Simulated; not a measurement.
**Cr2Sn: a trial structure relaxed**

Aim: relax Cr2Sn from this start, rutile type (P4_2/mnm, No. 136), and see where it ends.

Method: DFT PBE, scalar-relativistic, plane waves, PAW.

### 1 The system as given

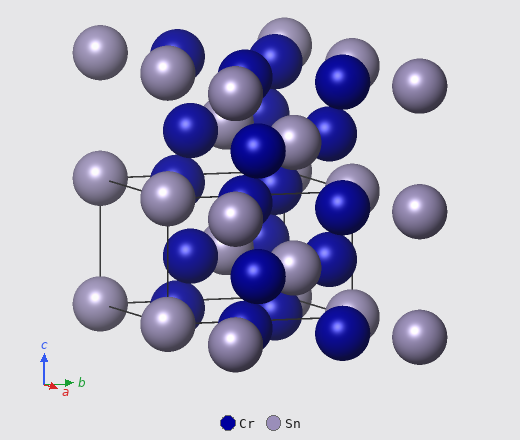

Start, viewed slightly off an axis; chromium blue, tin purple. 2×1×2 cells are drawn. Atoms on the faces are drawn again on the opposite ones.

As a file:

```
CELL_PARAMETERS angstrom
5.45459 0.00000 0.00000
0.00000 5.45459 0.00000
0.00000 0.00000 3.51331
ATOMIC_POSITIONS crystal
Cr 0.30600 0.30600 0.00000
Cr 0.19400 0.80600 0.50000
Cr 0.69400 0.69400 0.00000
Cr 0.80600 0.19400 0.50000
Sn 0.00000 0.00000 0.00000
Sn 0.50000 0.50000 0.50000
```

### 2 A first look at the start

Contents of input.yaml:

```yaml
crystal:
  lattice:
    - [5.4545944996, 0.0, 0.0]
    - [0.0, 5.4545944996, 0.0]
    - [0.0, 0.0, 3.5133097789]
  atoms:
    - { symbol: Cr, position: [0.306, 0.306, 0.0], spin: 3.0 }
    - { symbol: Cr, position: [0.194, 0.806, 0.5], spin: 3.0 }
    - { symbol: Cr, position: [0.694, 0.694, 0.0], spin: 3.0 }
    - { symbol: Cr, position: [0.806, 0.194, 0.5], spin: 3.0 }
    - { symbol: Sn, position: [0.0, 0.0, 0.0] }
    - { symbol: Sn, position: [0.5, 0.5, 0.5] }
basis:
  ecutwfc: 420
kpoints:
  mp_grid: { grid: [4, 4, 6] }
hamiltonian:
  xc: pbe
scf:
  occupations: { method: gaussian, width: 0.1 }
  lower_state_search: "off"
output:
  forces: true
  stress: true
  eigenvalues: true
  populations: true
magnetization:
  spin_polarized: true
```

The run is started by

```sh
$ dft run input.yaml --threads 1 --pin off --max-ram 2560MiB --backend cpu --events-out ev --progress --plain --runs-dir out
```

Log, cut to the lines that bear on the results:

```text
Warning: RAYON_NUM_THREADS=1 ignored (pool sized by the plan → 1); use --threads N
[...]
Pseudopotentials: kind: paw
Pseudopotential: Cr, paw, valence charge 14, recommended cutoff 420 eV (normal), Cr.paw
Pseudopotential: Sn, paw, valence charge 14, recommended cutoff 420 eV (normal), Sn.paw
Functional definition: PBE
[...]
Crystal: 6 atoms, lattice volume = 104.530 Å³
Basis set: ecut = 420 eV, 2023 PW (Γ), exchange–correlation on 80×80×48 points (8 copies of the dense FFT grid, shifted against one another)
Bands: 58, of which v1, the nominal top of the filled ones, is band 42 counted from 1 (41 counted from 0)
Symmetry: 16 space group operations
Space group: P42/mnm (ITA 136), of the structure as read, at distance tolerance 4.7e-5 Å
Magnetic group: BNS 136.495 (UNI 1155), of the structure as read, at distance tolerance 4.7e-5 Å
k-points: 24 of 96
[...]
Starting moments: Σ|m| = 12 μB on 4 of 6 sites
[...]
SCF iter   1: F=—  HF=-25550.038217 eV  |F-HF|=—  |Δ(HF+E_count)|=         —  Δρ=1.05e-1 (↑1.05e-1 ↓4.24e-2)  dr2=2.17e1  dr2_m=1.53e0  M=8.339 μB ∫|m|=8.554 μB  β_m=0.30  ethr=3.10e-3  ⟨swp⟩=6.3  Hψ=10852  notcnv=0  defer=5
[...]
spin=Collinear: Kerker preconditioning applied to the charge; magnetization (m = ρ↑ − ρ↓) channel mixes plain (no charge-response kernel on spin).
[...]
SCF converged after 12 iterations
Magnetization: 12.1447 μB (48.0723 up, 35.9277 down)
Absolute magnetization: 12.5665 μB (∫|ρ↑−ρ↓|, with the PAW one-centre terms)
Spin contamination: 0.1932 ħ² per cell (⟨S²⟩ above its minimum at these occupations)
Per-site moments (μB) at R_I (Å): [(2.6266862049241015, 0.9519168570990343), (2.6266862049241024, 0.9519168570990341), (2.6266862049241, 0.9519168570990341), (2.6266862049241024, 0.9519168570990341), (-0.02247018344953039, 0.9519168570990341), (-0.022470183449529633, 0.9519168570990341)]
Free energy (F): -25546.149565 eV
[...]
E sigma→0 (E₀):  -25546.129148 eV
Entropy (-TS):   -0.040834 eV (-6.806 meV/atom)
Fermi energy:    13.731457 eV
[...]
--- Forces (eV/Å), atoms counted from 1 ---
  atom   1  Cr    -1.39878614    -1.39878614    -0.00000000
  atom   2  Cr     1.39878614    -1.39878614    -0.00000000
  atom   3  Cr     1.39878614     1.39878614     0.00000000
  atom   4  Cr    -1.39878614     1.39878614     0.00000000
  atom   5  Sn     0.00000000     0.00000000     0.00000000
  atom   6  Sn    -0.00000000    -0.00000000    -0.00000000
[...]
--- Stress (GPa, compression-positive) ---
       38.392573       0.000000      -0.000000
        0.000000      38.392573      -0.000000
       -0.000000      -0.000000      60.578887
  P = ⅓ Tr σ = 45.7880 GPa (457.880 kbar)
--- Band table (eV; the first three rows and the last of 48) ---
[...]
--- Löwdin populations: 6 sites ---
  site symbol       q [e]    m [muB]
     0     Cr     13.7321     3.2036
     1     Cr     13.7321     3.2036
     2     Cr     13.7321     3.2036
     3     Cr     13.7321     3.2036
     4     Sn     14.3251    -0.3252
     5     Sn     14.3251    -0.3252
  spilling = 0.005014 (of n_electrons = 84.000000)
```

It took 30 s on 1 thread of Arm Neoverse V1, shared host; peak memory 0.51 GiB.

Per atom:

| atom | moment in the atom's sphere (μB) | Löwdin electrons |
| --- | --- | --- |
| Cr1 | 2.63 | 13.73 |
| Cr2 | 2.63 | 13.73 |
| Cr3 | 2.63 | 13.73 |
| Cr4 | 2.63 | 13.73 |
| Sn5 | -0.02 | 14.33 |
| Sn6 | -0.02 | 14.33 |

The Löwdin counts miss 0.42 of the 84 electrons, which the atomic orbitals do not span, so they are no charges.

From the probe: pressure 45.8 GPa, largest force 1.98 eV/Å, gap on this mesh none (metal). Stress or forces are large, so a loose relaxation on a coarse mesh comes first.

### 3 Coarse relaxation

Contents of input.yaml:

```yaml
crystal:
  lattice:
    - [5.4545944996, 0.0, 0.0]
    - [0.0, 5.4545944996, 0.0]
    - [0.0, 0.0, 3.5133097789]
  atoms:
    - { symbol: Cr, position: [0.306, 0.306, 0.0], spin: 2.89 }
    - { symbol: Cr, position: [0.194, 0.806, 0.5], spin: 2.89 }
    - { symbol: Cr, position: [0.694, 0.694, 0.0], spin: 2.89 }
    - { symbol: Cr, position: [0.806, 0.194, 0.5], spin: 2.89 }
    - { symbol: Sn, position: [0.0, 0.0, 0.0] }
    - { symbol: Sn, position: [0.5, 0.5, 0.5] }
basis:
  ecutwfc: 420
kpoints:
  mp_grid: { grid: [4, 4, 6] }
hamiltonian:
  xc: pbe
scf:
  occupations: { method: gaussian, width: 0.1 }
  lower_state_search: "off"
output:
  forces: true
  stress: true
  eigenvalues: true
  populations: true
magnetization:
  spin_polarized: true
relax:
  adjacent_minimum: "off"
  f_tol: 0.04
  max_steps: 70
  cell: { stress_tol: 0.4 }
```

The run is started by

```sh
$ dft run input.yaml --threads 1 --pin off --max-ram 2560MiB --backend cpu --events-out ev --progress --plain --runs-dir out
```

Log:

```text
Warning: RAYON_NUM_THREADS=1 ignored (pool sized by the plan → 1); use --threads N
Engine: dft, aarch64-unknown-linux-gnu
[... 4 set-up lines as earlier in the session ...]
  parameter kappa = 0.804
  parameter beta = 0.06672455060314922
  exchange = pbe_x(kappa = kappa, mu = beta*pi^2/3)
  correlation = pbe_c(beta = beta)
Crystal: 6 atoms, lattice volume = 104.530 Å³
Basis set: ecut = 420 eV, 2023 PW (Γ), exchange–correlation on 80×80×48 points (8 copies of the dense FFT grid, shifted against one another)
Bands: 58, of which v1, the nominal top of the filled ones, is band 42 counted from 1 (41 counted from 0)
[... 2 set-up lines as earlier in the session ...]
Magnetic group: BNS 136.495 (UNI 1155), of the structure as read, at distance tolerance 4.7e-5 Å
k-points: 24 of 96
Non-local potential: Cr, projectors of the file, l = 0: 3, l = 1: 2, l = 2: 3, l = 3: 1
Non-local potential: Sn, projectors of the file, l = 0: 2, l = 1: 2, l = 2: 2, l = 3: 2
PAW form: soft (Blöchl's): semilocal exchange-correlation on the pseudo side does not see the compensation charge
PAW one-centre angular grid: Cr, 590 points (default); XC on 64 Gauss nodes
PAW one-centre angular grid: Sn, 590 points (default); XC on 64 Gauss nodes
Initial density: superposition of atomic densities (chi_scale 0.1, normalization cell)
Starting moments: Σ|m| = 11.56 μB on 4 of 6 sites
Initial wavefunctions: pseudopotential atomic-orbital guess
Functional: x = pbe(κ = 0.804, μ = 0.2195149727645171), c = pbe(β = 0.06672455060314922)
SCF iter   1: F=—  HF=-25550.135692 eV  |F-HF|=—  |Δ(HF+E_count)|=         —  Δρ=1.02e-1 (↑1.02e-1 ↓4.45e-2)  dr2=2.21e1  dr2_m=1.29e0  M=8.176 μB ∫|m|=8.378 μB  β_m=0.30  ethr=3.10e-3  ⟨swp⟩=6.3  Hψ=10865  notcnv=0  defer=5
preconditioner: auto → Kerker (q_TF=auto, 2.631 Å⁻¹)  [metal: Δε(μ)=0.040 eV  Ē_g=13.824 eV  σ=0.100 eV  W_gap=0.22  n_scr=38 (ndim 8)  ℏωp=26.2 eV  f_vac=0.000  D(μ)=7.41/eV (n_scr^D=72)]
spin=Collinear: Kerker preconditioning applied to the charge; magnetization (m = ρ↑ − ρ↓) channel mixes plain (no charge-response kernel on spin).
SCF iter   2: F=—  HF=-25546.584534 eV  |F-HF|=—  |Δ(HF+E_count)|=    3.55e0  Δρ=2.69e-2 (↑1.98e-2 ↓2.69e-2)  dr2=2.64e0  dr2_m=7.30e-2  M=10.297 μB ∫|m|=10.542 μB  β_m=0.30  ethr=3.10e-3  ⟨swp⟩=2.7  Hψ=5812  notcnv=0  defer=275
Mixer restart at iter 2: flushing history
spin-set hold released at iteration 2 (the charge has settled, or the pull on large starting moments outlasts its swing): the magnetisation degrees of freedom join the quasi-Newton model from the next iteration; the mixer history was flushed
SCF iter   3: F=—  HF=-25546.268403 eV  |F-HF|=—  |Δ(HF+E_count)|=   3.16e-1  Δρ=2.12e-2 (↑1.52e-2 ↓2.12e-2)  dr2=1.06e0  dr2_m=1.32e-1  M=10.747 μB ∫|m|=11.022 μB  β_m=0.56  ethr=3.10e-3  ⟨swp⟩=2.0  Hψ=3199  notcnv=0  defer=275
SCF iter   4: F=—  HF=-25546.136227 eV  |F-HF|=—  |Δ(HF+E_count)|=   1.32e-1  Δρ=1.09e-2 (↑6.41e-3 ↓1.09e-2)  dr2=2.68e-1  dr2_m=4.02e-2  M=11.059 μB ∫|m|=11.410 μB  β_m=0.66  ethr=1.26e-3  ⟨swp⟩=2.1  Hψ=3729  notcnv=0  defer=275
SCF iter   5: F=—  HF=-25546.162808 eV  |F-HF|=—  |Δ(HF+E_count)|=   2.66e-2  Δρ=1.65e-2 (↑1.65e-2 ↓4.88e-3)  dr2=2.12e-1  dr2_m=9.71e-2  M=11.844 μB ∫|m|=12.250 μB  β_m=0.83  ethr=3.19e-4  ⟨swp⟩=2.0  Hψ=4174  notcnv=0  defer=273
SCF iter   6: F=—  HF=-25546.148575 eV  |F-HF|=—  |Δ(HF+E_count)|=   1.42e-2  Δρ=2.28e-3 (↑2.01e-3 ↓2.28e-3)  dr2=5.12e-3  dr2_m=2.89e-3  M=11.977 μB ∫|m|=12.396 μB  β_m=0.85  ethr=2.52e-4  ⟨swp⟩=2.0  Hψ=3792  notcnv=0  defer=273
SCF iter   7: F=—  HF=-25546.149144 eV  |F-HF|=—  |Δ(HF+E_count)|=   5.68e-4  Δρ=7.77e-4 (↑6.48e-4 ↓7.77e-4)  dr2=1.18e-3  dr2_m=1.30e-4  M=12.091 μB ∫|m|=12.515 μB  β_m=0.93  ethr=6.09e-6  ⟨swp⟩=2.1  Hψ=4546  notcnv=0  defer=273
SCF iter   8: F=—  HF=-25546.149546 eV  |F-HF|=—  |Δ(HF+E_count)|=   4.02e-4  Δρ=5.34e-4 (↑5.34e-4 ↓1.72e-4)  dr2=3.61e-4  dr2_m=7.61e-5  M=12.147 μB ∫|m|=12.571 μB  β_m=0.96  ethr=1.40e-6  ⟨swp⟩=2.0  Hψ=3201  notcnv=0  defer=273
SCF iter   9: F=—  HF=-25546.149562 eV  |F-HF|=—  |Δ(HF+E_count)|=   1.55e-5  Δρ=1.38e-4 (↑1.38e-4 ↓5.85e-5)  dr2=3.84e-5  dr2_m=2.89e-6  M=12.149 μB ∫|m|=12.573 μB  β_m=0.98  ethr=4.30e-7  ⟨swp⟩=2.0  Hψ=2977  notcnv=0  defer=273
SCF iter  10: F=—  HF=-25546.149565 eV  |F-HF|=—  |Δ(HF+E_count)|=   3.08e-6  Δρ=5.37e-5 (↑5.37e-5 ↓1.93e-5)  dr2=1.99e-6  dr2_m=1.03e-6  M=12.146 μB ∫|m|=12.570 μB  β_m=0.99  ethr=4.58e-8  ⟨swp⟩=2.0  Hψ=3208  notcnv=0  defer=273
SCF iter  11: F=—  HF=-25546.149565 eV  |F-HF|=—  |Δ(HF+E_count)|=   3.29e-7  Δρ=2.80e-5 (↑2.80e-5 ↓8.03e-6)  dr2=7.50e-7  dr2_m=2.35e-7  M=12.145 μB ∫|m|=12.569 μB  β_m=1.00  ethr=2.37e-9  ⟨swp⟩=2.1  Hψ=3861  notcnv=0  defer=273
SCF iter  12: F=-25546.149565 eV  HF=-25546.149565 eV  |F-HF|=2.14e-8  |Δ(HF+E_count)|=   8.62e-8  Δρ=6.31e-6 (↑6.31e-6 ↓2.00e-6)  dr2=3.01e-8  dr2_m=1.40e-8  M=12.145 μB ∫|m|=12.569 μB  ethr=1.19e-10  ⟨swp⟩=9.2  Hψ=11795  notcnv=0
SCF 1 converged in 12 iterations: F = -25546.149565 eV  dr2 = 3.01e-8
relax step   1: F+E_penalty+E_count = -25546.14956482 eV  Δ(F+E_penalty+E_count) = +0.000e0 eV  max|allowed force component| = 1.399e0 eV/Å  Δτ_max = 0.0000 Å  P = +45.788 GPa  Ω = 104.530 Å³  (12 SCF iters, dr2 threshold 1.00e-7 eV, accepted)
[... from here on, the SCF cycles and remarks between the steps are left out ...]
relax step   2: F+E_penalty+E_count = -25549.16561318 eV  Δ(F+E_penalty+E_count) = -3.016e0 eV  max|allowed force component| = 3.112e-1 eV/Å  Δτ_max = 0.0265 Å  P = +27.100 GPa  Ω = 117.139 Å³  energy of the carried Pulay correction = -8.608e-3 eV  (9 SCF iters, dr2 threshold 6.00e-7 eV, accepted)
relax step   3: F+E_penalty+E_count = -25550.99216444 eV  Δ(F+E_penalty+E_count) = -1.827e0 eV  max|allowed force component| = 1.090e-1 eV/Å  Δτ_max = 0.0085 Å  P = +13.358 GPa  Ω = 131.847 Å³  energy of the carried Pulay correction = -1.750e-2 eV  (10 SCF iters, dr2 threshold 6.00e-7 eV, accepted)
relax step   4: F+E_penalty+E_count = -25551.72857495 eV  Δ(F+E_penalty+E_count) = -7.364e-1 eV  max|allowed force component| = 1.217e-2 eV/Å  Δτ_max = 0.0173 Å  P = +4.708 GPa  Ω = 144.060 Å³  energy of the carried Pulay correction = -2.409e-2 eV  (8 SCF iters, dr2 threshold 6.00e-7 eV, accepted)
relax step   5: F+E_penalty+E_count = -25551.88364350 eV  Δ(F+E_penalty+E_count) = -1.551e-1 eV  max|allowed force component| = 2.051e-2 eV/Å  Δτ_max = 0.0384 Å  P = -0.178 GPa  Ω = 150.657 Å³  energy of the carried Pulay correction = -2.740e-2 eV  (10 SCF iters, dr2 threshold 6.00e-7 eV, accepted)
relax step   6: F+E_penalty+E_count = -25551.88881484 eV  Δ(F+E_penalty+E_count) = -5.171e-3 eV  max|allowed force component| = 3.911e-3 eV/Å  Δτ_max = 0.0174 Å  P = -0.226 GPa  Ω = 149.997 Å³  energy of the carried Pulay correction = -2.708e-2 eV  (8 SCF iters, dr2 threshold 4.42e-7 eV, accepted)
relax step   7: F+E_penalty+E_count = -25552.27707317 eV  Δ(F+E_penalty+E_count) = -3.883e-1 eV  max|allowed force component| = 1.715e-4 eV/Å  Δτ_max = 0.0000 Å  P = +3.576 GPa  Ω = 149.997 Å³  stress off target by 6.28e0 GPa  SCF on the basis re-selected at this cell (its energy is not comparable with the rows above)  (9 SCF iters)
relax step   8: F+E_penalty+E_count = -25552.42401239 eV  Δ(F+E_penalty+E_count) = -1.469e-1 eV  max|allowed force component| = 3.449e-2 eV/Å  Δτ_max = 0.0378 Å  P = +1.652 GPa  Ω = 153.769 Å³  energy of the carried Pulay correction = -1.043e-3 eV  (7 SCF iters, dr2 threshold 6.00e-7 eV, accepted)
relax step   9: F+E_penalty+E_count = -25552.48157958 eV  Δ(F+E_penalty+E_count) = -5.757e-2 eV  max|allowed force component| = 7.747e-2 eV/Å  Δτ_max = 0.0368 Å  P = +0.126 GPa  Ω = 156.552 Å³  energy of the carried Pulay correction = -2.054e-3 eV  (10 SCF iters, dr2 threshold 6.00e-7 eV, accepted)
relax step  10: F+E_penalty+E_count = -25552.48434337 eV  Δ(F+E_penalty+E_count) = -2.764e-3 eV  max|allowed force component| = 2.271e-2 eV/Å  Δτ_max = 0.0098 Å  P = -0.067 GPa  Ω = 156.736 Å³  energy of the carried Pulay correction = -2.129e-3 eV  (6 SCF iters, dr2 threshold 6.00e-7 eV, accepted)
relax step  11: F+E_penalty+E_count = -25552.48984797 eV  Δ(F+E_penalty+E_count) = -5.505e-3 eV  max|allowed force component| = 2.270e-2 eV/Å  Δτ_max = 0.0000 Å  P = -0.022 GPa  Ω = 156.736 Å³  stress off target by 3.22e-2 GPa  SCF on the basis re-selected at this cell (its energy is not comparable with the rows above)  (7 SCF iters)
basis re-selected at this cell: Δ(F+E_penalty+E_count) = -5.505e-3 eV, ΔP = +0.045 GPa vs the last step (what re-selecting the basis moved, of the pressure what is left beyond the Pulay correction that the steps carried, after the strain that the cell walked since its last selection, with what the two solves' SCF thresholds leave and, on support functions, any second-order correction that the steps lacked; it is no measure of the basis error at this ecutwfc). The dense FFT grid was sized anew with the basis: this SCF ran on 40×40×32 points, the steps before it on 40×40×30, so part of this shift can come from that change (see relax.cell in the input reference). This SCF's stress stands 3.22e-2 GPa from its target on what of the cell is left free (relax.cell.stress_tol is 4.00e-1 GPa) and its largest allowed force component is 2.27e-2 eV/Å (relax.f_tol is 4.00e-2 eV/Å): within both
SCF converged after 7 iterations
Magnetization: 16.0000 μB (50.0000 up, 34.0000 down)
Absolute magnetization: 17.1317 μB (∫|ρ↑−ρ↓|, with the PAW one-centre terms)
Spin contamination: 0.4546 ħ² per cell (⟨S²⟩ above its minimum at these occupations)
Per-site moments (μB) at R_I (Å): [(3.6199190761928364, 1.0955353772216767), (3.6199190761928373, 1.095535377221676), (3.619919076192836, 1.0955353772216767), (3.619919076192837, 1.095535377221676), (-0.15419761755650416, 1.0955353772216767), (-0.15419761755650466, 1.095535377221676)]
Free energy (F): -25552.489848 eV
Harris-Foulkes:  -25552.489848 eV  (|F-HF|=7.42e-10)
Internal energy: -25552.472227 eV  (E = F + TS)
E sigma→0 (E₀):  -25552.481037 eV
Entropy (-TS):   -0.017621 eV (-2.937 meV/atom)
Fermi energy:    8.241106 eV
--- Per-component energies (eV) ---
  E_band       = -1365.929212
  E_kinetic    = 1740.483602
  E_local      = -10017.409206  (includes V_loc(G=0)·N_el)
  E_nonlocal   = 282.704407
  E_hartree    = 4613.082330
  E_xc         = -1310.449837
  E_vxc        = -886.903581  (∫ρ·V_xc dr)
  E_paw        = -13081.166481  (= ΣΔE_a)
  E_vpaw       = -1710.974440  (= ΣTr[D̂ρ^β])
  E_aug_tail   = 0.001395  (compensation charges beyond the density's cutoff)
  E_ewald      = -7779.718437
  E_smearing   = -0.017621  (= −TS)
  E_closure    = -0.000000  (closes the sum)
  Σ components = -25552.489848   (vs F -25552.489848, Δ=0.00e0)
--- Forces (eV/Å), atoms counted from 1 ---
  atom   1  Cr     0.02270021     0.02270021     0.00000000
  atom   2  Cr    -0.02270021     0.02270021    -0.00000000
  atom   3  Cr    -0.02270021    -0.02270021    -0.00000000
  atom   4  Cr     0.02270021    -0.02270021     0.00000000
  atom   5  Sn    -0.00000000    -0.00000000    -0.00000000
  atom   6  Sn     0.00000000    -0.00000000     0.00000000
  max |Σ_I F_I| component: 1.04e-17 eV/Å
--- Stress (GPa, compression-positive) ---
       -0.032163      -0.000000       0.000000
       -0.000000      -0.032163       0.000000
        0.000000       0.000000      -0.000250
  P = ⅓ Tr σ = -0.0215 GPa (-0.215 kbar)
--- Band table (eV; the first three rows and the last of 48) ---
  k-point 0 ↑: bands = ["-64.2155", "-64.2147", "-64.2099", "-64.2099", "-35.6370", "-35.6307", "-35.6167", "-35.6131", "-35.6131", "-35.6113", "-35.6101", "-35.6081", "-35.6081", "-35.6056", "-35.5761", "-35.5761", "-12.4317", "-12.4139", "-12.4089", "-12.4089", "-12.3627", "-12.3609", "-12.3496", "-12.3476", "-12.3294", "-12.3294", "-0.3041", "1.3919", "4.8915", "4.8915", "5.2546", "6.2668", "6.2784", "6.3101", "6.3414", "6.3414", "6.8396", "6.9727", "6.9836", "6.9836", "7.0774", "7.1104", "7.3185", "7.3185", "7.3712", "7.6612", "7.6832", "7.6832", "8.1517", "8.1852", "8.1852", "9.0053", "10.6256", "10.6256", "10.9207", "11.1925", "12.0389", "13.0253"]
[... 3 lines left out ...]
--- Relaxed structure (9 steps of the walk, 9 accepted, 2 SCFs on fresh bases) ---
  F+E_penalty+E_count = -25552.48984797 eV   max|allowed force component| = 2.270e-2 eV/Å   (the final SCF, on the basis selected at the relaxed cell)
  cell:  # Å, volume = 156.7363 Å³
    - [5.840392285030313, 1.9792053486217157e-33, -4.425315803410355e-33]
    - [-2.787613167072839e-35, 5.840392285030313, -2.55850620990404e-33]
    - [8.843032623852521e-34, -1.6479364116418578e-33, 4.595000648128198]
  atoms:
    - { symbol: Cr, position: [0.3215477219554151, 0.3215477219554151, 3.8071149641562287e-34] }
    - { symbol: Cr, position: [0.1784522780445849, 0.8215477219554148, 0.5] }
    - { symbol: Cr, position: [0.678452278044585, 0.678452278044585, 5.076908310190939e-34] }
    - { symbol: Cr, position: [0.8215477219554148, 0.1784522780445849, 0.5] }
    - { symbol: Sn, position: [4.770446665019797e-19, 1.855173703063255e-19, 1.5854784147321838e-34] }
    - { symbol: Sn, position: [0.5, 0.5, 0.5] }
--- Löwdin populations: 6 sites ---
  site symbol       q [e]    m [muB]
     0     Cr     13.4836     4.2557
     1     Cr     13.4836     4.2557
     2     Cr     13.4836     4.2557
     3     Cr     13.4836     4.2557
     4     Sn     14.8830    -0.5856
     5     Sn     14.8830    -0.5856
  spilling = 0.003568 (of n_electrons = 84.000000)
```

Run time: 5 min. Hardware: 1 thread of Arm Neoverse V1, shared host; peak memory 0.63 GiB.

Relaxation path:

```
step  energy from step 1 (eV/cell)  largest force component (eV/Å)  pressure (GPa)  volume (Å³)
   1                        0.0000                          1.3988           45.79       104.53
   2                       -3.0160                          0.3112           27.10       117.14
   3                       -4.8426                          0.1090           13.36       131.85
   4                       -5.5790                          0.0122            4.71       144.06
   5                       -5.7341                          0.0205           -0.18       150.66
   6                       -5.7392                          0.0039           -0.23       150.00
   7                       -6.1275                          0.0002            3.58       150.00
   8                       -6.2744                          0.0345            1.65       153.77
   9                       -6.3320                          0.0775            0.13       156.55
  10                       -6.3348                          0.0227           -0.07       156.74
  11                       -6.3403                          0.0227           -0.02       156.74
```

Step 1 is the start. Steps 7, 11 each repeat the geometry before them on a plane-wave basis chosen anew, so the energy can jump there without any move.

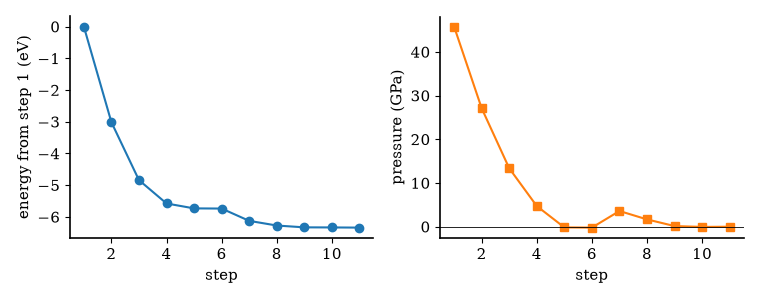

Energy and pressure along the relaxation.

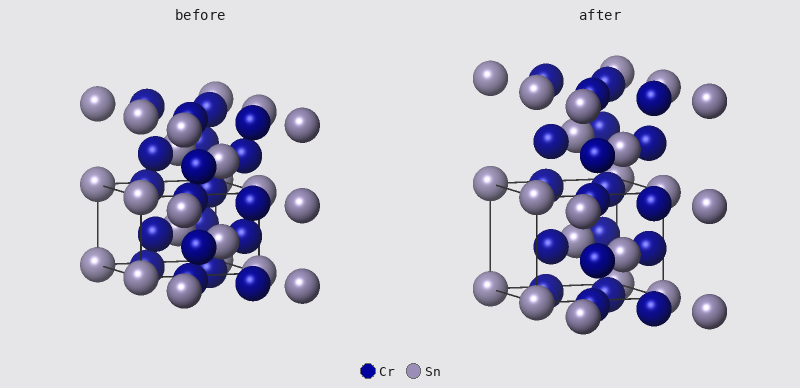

The structure before (left) and after (right) the relaxation, drawn at the same scale.

|  | before | after | change |
| --- | --- | --- | --- |
| a (Å) | 5.455 | 5.840 | +7.1 % |
| b (Å) | 5.455 | 5.840 | +7.1 % |
| c (Å) | 3.513 | 4.595 | +30.8 % |
| volume (Å³/atom) | 17.42 | 26.12 | +49.9 % |
| shortest distance (Å) | 2.308 | 2.656 | +15.1 % |
| space group (0.01 Å) | P4_2/mnm | P4_2/mnm | same |

The run keeps the 16 symmetry operations of the start, so it could not have lowered the symmetry.

Per atom:

| atom | moment in the atom's sphere (μB) | Löwdin electrons |
| --- | --- | --- |
| Cr1 | 3.62 | 13.48 |
| Cr2 | 3.62 | 13.48 |
| Cr3 | 3.62 | 13.48 |
| Cr4 | 3.62 | 13.48 |
| Sn5 | -0.15 | 14.88 |
| Sn6 | -0.15 | 14.88 |

The Löwdin counts miss 0.30 of the 84 electrons, which the atomic orbitals do not span, so they are no charges.

(Continued in part 2 of 2.)
